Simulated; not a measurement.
## Run report: WH6Cl2O, geometry relaxation (part 2 of 2)

Continued. System: WH6Cl2O. Method: RKS PBE0/def2-SVP. The input holds or restrains some coordinates. It belongs to a series of runs on one base structure; here: pulled along the bonds that form and break, towards end B.

Geometry of the input (Å):
```
W  0.0000  0.0000  0.0000
O  0.0000  0.0000  2.2900
H  -0.9095  -0.2814  2.6271
H  1.7200  0.0000  0.0000
H  0.0000  1.7200  0.0000
Cl -2.3900  0.0000  0.0000
H  0.0000  -1.7200  0.0000
H  0.0000  0.0000  -1.7200
Cl -1.9177  1.6850  0.8482
H  -0.9971  0.8761  2.0562
```

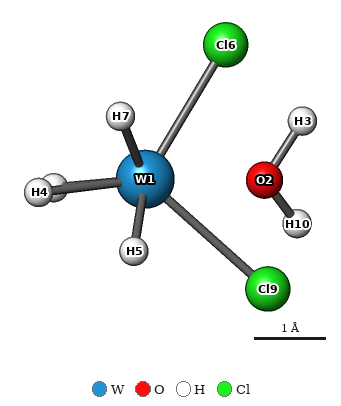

Figure 1. The geometry at step 11 of the log (ball-and-stick view, seen at a tilt; atoms are numbered from 1 in the order of the input).

## Trajectory as extended XYZ, continued
```
10
Properties=species:S:1:pos:R:3:forces:R:3 step=4 energy=-28992.04093
W    -0.3088    0.1870   -0.3185    0.0874  -0.6547   1.8937
O    -0.0872    0.0645    2.6918   -1.6735  -0.4287  -1.1068
H    -0.9188   -0.4453    2.6989    0.7346  -1.6814   0.7065
H     1.5944   -0.0029   -0.0087   -2.0759   0.1898  -0.1883
H     0.1656    1.7533    0.0454    1.6096  -0.3628   0.6107
Cl   -2.5090   -0.3818   -0.1222   -0.7793  -3.5821  -0.8014
H     0.0327   -1.6140    0.0600   -0.0700   2.0151   0.5978
H     0.0178    0.0112   -1.8690    0.1427   0.1901  -2.1836
Cl   -1.8141    1.9380    0.5280    1.3307   1.9803   0.5319
H    -0.6669    0.7698    2.3959    0.6939   2.3344  -0.0606
10
Properties=species:S:1:pos:R:3:forces:R:3 step=5 energy=-28993.82245
W    -0.3332    0.1957   -0.3681    0.0573  -0.0272   0.7926
O    -0.1207    0.0375    2.7370   -1.6612   0.5975  -1.2068
H    -0.9254   -0.5127    2.7289    0.5644  -0.6166   0.3222
H     1.4185    0.0250   -0.0279   -1.1356   0.0283   0.0067
H     0.2998    1.6900    0.0960    1.1264  -0.8094   0.2688
Cl   -2.5030   -0.5745   -0.1498   -0.0359  -1.5950  -0.2364
H     0.0198   -1.4583    0.1180   -0.0344   1.2353   0.5135
H     0.0001    0.0462   -1.9751   -0.1004   0.3010  -1.0708
Cl   -1.7302    1.9829    0.4580    0.3347   0.6824   0.2104
H    -0.6199    0.8478    2.4846    0.8848   0.2035   0.3997
10
Properties=species:S:1:pos:R:3:forces:R:3 step=6 energy=-28994.68432
W    -0.3561    0.2114   -0.4449   -0.0192   0.2991   1.1714
O    -0.1564    0.0341    2.6836   -1.3685   1.0222  -0.7381
H    -0.9478   -0.5307    2.7542    0.4533  -0.0688   0.0473
H     1.2885    0.0102   -0.0154   -0.3403  -0.0680  -0.0137
H     0.4577    1.5821    0.1335    0.4672  -0.7790  -0.0457
Cl   -2.4580   -0.7458   -0.1615    0.1747  -0.6442  -0.1236
H     0.0274   -1.3112    0.2194   -0.0623   0.6939   0.1342
H    -0.0558    0.1292   -2.0912   -0.1399   0.2241  -0.5974
Cl   -1.6804    1.9906    0.4628    0.0592   0.1499  -0.0588
H    -0.6134    0.9099    2.5610    0.7757  -0.8291   0.2245
10
Properties=species:S:1:pos:R:3:forces:R:3 step=7 energy=-28994.98040
W    -0.3758    0.2276   -0.4572   -0.2530   0.5169   0.7472
O    -0.1809    0.0595    2.6666   -1.0165   0.8425  -0.6329
H    -0.9442   -0.5434    2.7199    0.3440   0.1857   0.0376
H     1.2164   -0.0242   -0.0019    0.1891  -0.1064  -0.1748
H     0.6005    1.4608    0.1718    0.0300  -0.3609   0.0756
Cl   -2.3981   -0.8841   -0.1700    0.0451  -0.1819  -0.0482
H     0.0280   -1.1978    0.3106    0.0481   0.1628   0.0321
H    -0.1451    0.2282   -2.1474   -0.0690   0.0282  -0.0492
Cl   -1.6655    2.0154    0.4563    0.1424  -0.1555  -0.1905
H    -0.6297    0.9378    2.5528    0.5397  -0.9313   0.2031
10
Properties=species:S:1:pos:R:3:forces:R:3 step=8 energy=-28995.15359
W    -0.3922    0.2385   -0.4632   -0.6699   0.6560   0.8058
O    -0.2201    0.1045    2.6616   -0.7265   0.5021  -0.4491
H    -0.9506   -0.5327    2.7359    0.2397   0.2135   0.0231
H     1.2403   -0.0393   -0.1677    0.1186  -0.1167  -0.3976
H     0.6640    1.3227    0.3014   -0.0789  -0.3401   0.1771
Cl   -2.3631   -0.9525   -0.1710    0.1870  -0.1274  -0.0195
H     0.0701   -1.1420    0.3482    0.1773   0.0745   0.0320
H    -0.2019    0.2744   -2.1611    0.1016  -0.0248   0.0510
Cl   -1.6491    2.0416    0.4415    0.2749  -0.1566  -0.3259
H    -0.6916    0.9646    2.5760    0.3761  -0.6805   0.1031
10
Properties=species:S:1:pos:R:3:forces:R:3 step=9 energy=-28995.33100
W    -0.4142    0.2611   -0.4771   -0.6951   0.9131   0.8348
O    -0.2566    0.1063    2.6458   -1.2336  -0.3973   0.0591
H    -0.9577   -0.5380    2.9308    0.9189   0.9542  -0.4359
H     1.2362   -0.0676   -0.3235   -0.0251  -0.0105  -0.5489
H     0.6837    1.2356    0.3879   -0.1128  -0.5437   0.1555
Cl   -2.3082   -0.9966   -0.1815    0.0198  -0.2811  -0.0130
H     0.1108   -1.0825    0.3597    0.2803   0.1510   0.0626
H    -0.2168    0.3129   -2.1767    0.2225  -0.0465   0.1479
Cl   -1.6271    2.1011    0.4029    0.4142  -0.2498  -0.4014
H    -0.7444    0.9474    2.5333    0.2107  -0.4894   0.1394
10
Properties=species:S:1:pos:R:3:forces:R:3 step=10 energy=-28995.63897
W    -0.4639    0.2818   -0.4611   -0.3333   0.7865   0.8176
O    -0.2761    0.1333    2.6586   -1.5006  -0.8502   0.2905
H    -0.9677   -0.5358    2.9505    1.1938   1.3568  -0.5716
H     1.2091   -0.0723   -0.5174   -0.4697   0.1298  -0.5010
H     0.6930    1.0990    0.5030   -0.2632  -0.7102  -0.0803
Cl   -2.2926   -1.0649   -0.1724    0.2584  -0.2305  -0.0464
H     0.1780   -1.0113    0.3867    0.2174   0.3458   0.0521
H    -0.1831    0.3250   -2.1519    0.1605   0.0157   0.3050
Cl   -1.6112    2.1673    0.3940    0.5922  -0.3887  -0.4670
H    -0.7798    0.9576    2.5115    0.1445  -0.4550   0.2010
10
Properties=species:S:1:pos:R:3:forces:R:3 step=11 energy=-28995.94292
W    -0.5281    0.2927   -0.4398    1.0054   0.6329   0.6868
O    -0.3032    0.1469    2.6798   -1.3863  -0.5658   0.2453
H    -0.9919   -0.5195    2.9570    0.9731   1.1554  -0.4413
H     1.1511   -0.0503   -0.7038   -0.9026   0.1947  -0.1754
H     0.6952    0.9429    0.5725   -0.4972  -0.6105  -0.3285
Cl   -2.2603   -1.1594   -0.1692    0.2254  -0.2142  -0.0266
H     0.2530   -0.9260    0.4190   -0.0687   0.4704  -0.1137
H    -0.1420    0.3392   -2.1091   -0.1489   0.0725   0.3514
Cl   -1.5603    2.2468    0.3954    0.5966  -0.5968  -0.4653
H    -0.8077    0.9665    2.4998    0.2032  -0.5385   0.2673
10
Properties=species:S:1:pos:R:3:forces:R:3 step=12 energy=-28996.22493
W    -0.5270    0.2878   -0.4174    0.6548   0.6051   0.6542
O    -0.4061    0.1292    2.7089   -0.8759   0.3098  -0.1140
H    -1.1237   -0.4651    3.0057    0.4127   0.5056  -0.2269
H     1.0930    0.0035   -0.8764   -0.6148   0.0966  -0.0410
H     0.7249    0.7998    0.5817   -0.2478  -0.2274  -0.2533
Cl   -2.1285   -1.3037   -0.1266    0.1449  -0.0947  -0.0590
H     0.3695   -0.8705    0.3796   -0.1039   0.2352  -0.0731
H    -0.2457    0.3869   -2.0922   -0.1085   0.0557   0.2006
Cl   -1.4033    2.3208    0.4019    0.4511  -0.7421  -0.3901
H    -0.8473    0.9911    2.5362    0.2873  -0.7439   0.3025
10
Properties=species:S:1:pos:R:3:forces:R:3 step=13 energy=-28996.33012
W    -0.4987    0.2635   -0.3941   -0.2176   0.7486   0.5371
O    -0.5086    0.1687    2.7404   -0.5013   1.2687  -0.3759
H    -1.2258   -0.4290    2.9777   -0.1312   0.0651   0.0321
H     1.0333    0.0100   -1.0501   -0.2660   0.0312   0.1138
H     0.7889    0.7184    0.5389    0.1042  -0.0321  -0.0479
Cl   -2.0043   -1.4351   -0.1326    0.1519   0.0620  -0.0245
H     0.4563   -0.8623    0.3486    0.0663   0.0016  -0.0937
H    -0.3491    0.4381   -2.0768   -0.0679  -0.0009   0.1897
Cl   -1.2599    2.3350    0.4565    0.3396  -0.7868  -0.4520
H    -0.9265    1.0723    2.6929    0.5219  -1.3575   0.1213
10
Properties=species:S:1:pos:R:3:forces:R:3 step=14 energy=-28996.36154
W    -0.4817    0.2679   -0.3500   -0.0063   0.5280   0.2403
O    -0.6103    0.1186    2.7781   -0.6577   1.4741  -0.5335
H    -1.3927   -0.3763    3.0695    0.1719   0.2768  -0.1330
H     0.9950    0.0231   -1.1152   -0.2740   0.0688   0.0428
H     0.8916    0.6902    0.4720    0.0452   0.1271   0.0448
Cl   -1.8885   -1.5037   -0.0894    0.0226   0.0175  -0.0178
H     0.5609   -0.8631    0.2629   -0.0429   0.0076  -0.0010
H    -0.4665    0.4796   -2.0382   -0.0205  -0.0341   0.2772
Cl   -1.1768    2.3780    0.4521    0.3232  -0.7887  -0.2538
H    -0.9253    1.0654    2.6597    0.4385  -1.6771   0.3342
10
Properties=species:S:1:pos:R:3:forces:R:3 step=15 energy=-28996.40690
W    -0.4341    0.2602   -0.3363    0.0940   0.7606   0.8606
O    -0.7626    0.0777    2.7636   -0.1878   1.0789  -0.3202
H    -1.5874   -0.3376    3.0453    0.0339  -0.0150  -0.0819
H     0.9555    0.0479   -1.2407   -0.1407   0.0071  -0.0016
H     1.0092    0.7497    0.3408   -0.0775  -0.0484  -0.0278
Cl   -1.7784   -1.5206    0.0688   -0.0811  -0.1612  -0.0895
H     0.6877   -0.8434    0.1916   -0.0856   0.0413  -0.0524
H    -0.5905    0.4298   -2.0074    0.0225   0.0319   0.0439
Cl   -1.0116    2.3760    0.5374    0.1745  -0.7130  -0.4087
H    -0.9820    1.0401    2.7384    0.2477  -0.9822   0.0776
10
Properties=species:S:1:pos:R:3:forces:R:3 step=16 energy=-28996.39068 accepted=F
W    -0.4396    0.2410   -0.3003    0.0390   0.8569   0.6865
O    -0.7080    0.1356    2.8124   -1.7306  -0.0032  -0.3876
H    -1.5921   -0.3351    2.8559    1.5193   0.8093  -0.0304
H     0.9242    0.0470   -1.2370   -0.0422   0.0007   0.0230
H     1.0075    0.7347    0.3710   -0.0889  -0.0828  -0.0397
Cl   -1.7754   -1.5640    0.0451   -0.0564  -0.1097   0.0214
H     0.6892   -0.8740    0.1876   -0.0421   0.0608  -0.0086
H    -0.6038    0.4492   -1.9659   -0.0221   0.0110   0.0651
Cl   -1.0329    2.3589    0.5528    0.1922  -0.6931  -0.3831
H    -0.9633    1.0865    2.7800    0.2319  -0.8498   0.0535
10
Properties=species:S:1:pos:R:3:forces:R:3 step=17 energy=-28996.42581
W    -0.4341    0.2313   -0.3051   -0.2734   0.8573   0.6744
O    -0.7362    0.1310    2.8025   -0.2684   0.8254  -0.4628
H    -1.5746   -0.3180    2.9738    0.0690   0.0157  -0.0211
H     0.9267    0.0488   -1.2458   -0.0277  -0.0006  -0.0030
H     1.0043    0.7005    0.3824    0.0082   0.0165   0.0010
Cl   -1.7617   -1.5879    0.0312   -0.0084  -0.0255  -0.0414
H     0.6969   -0.8828    0.1586    0.0253  -0.0202   0.0331
H    -0.5981    0.5104   -1.9584   -0.0052  -0.0651   0.0293
Cl   -1.0298    2.3652    0.5165    0.2377  -0.7672  -0.3049
H    -0.9877    1.0812    2.7459    0.2429  -0.8364   0.0953
```

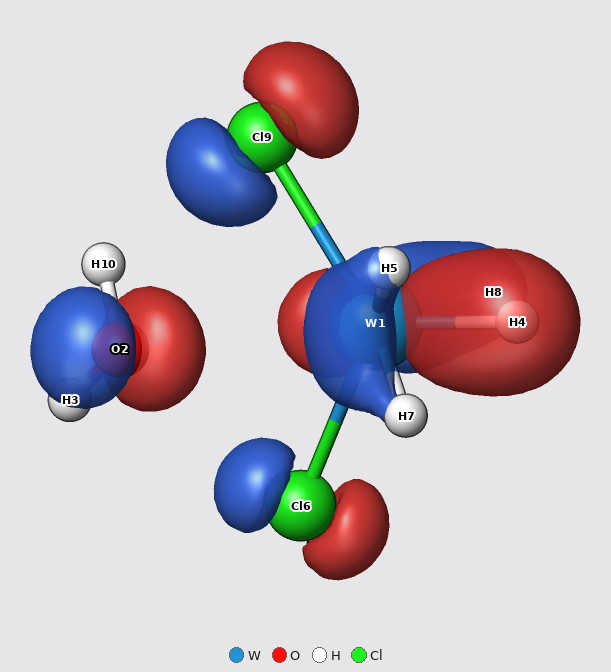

Figure 2. The HOMO−1 at ±0.15 Å⁻³ᐟ² (blue and red are the two phases), seen at an oblique angle. Its weight (Hirshfeld) is mainly on W1 (30 %), O2 (20 %), Cl9 (15 %), H4 (10 %) and Cl6 (10 %). Its energy is −8.78 eV.

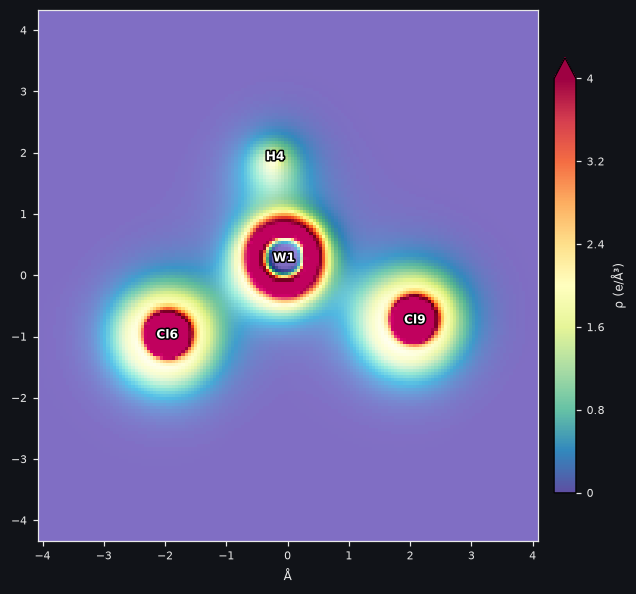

Figure 3. Total electron density on the plane of atoms Cl6, W1 and Cl9. The section cuts through W, H and Cl sites. W–H (1.66 Å): ρ is about 1.7 e/Å³ halfway, with its minimum of 1 e/Å³ about 1.1 Å from W.

## Summary

| quantity | value |
| --- | --- |
| outcome | converged under the restraints of the input |
| total energy | −28996.4259 eV |
| mean-field energy | −28996.4259 eV |
| largest force (length of the vector) at the end, held atoms and coordinates included | 1.125 eV/Å |
| wall time | 81 s (CPU time 2.6 min) |
| peak memory | 0.28 GiB |

Hardware: 2 threads of Arm Neoverse V1. The host was shared, and the program was a development build.
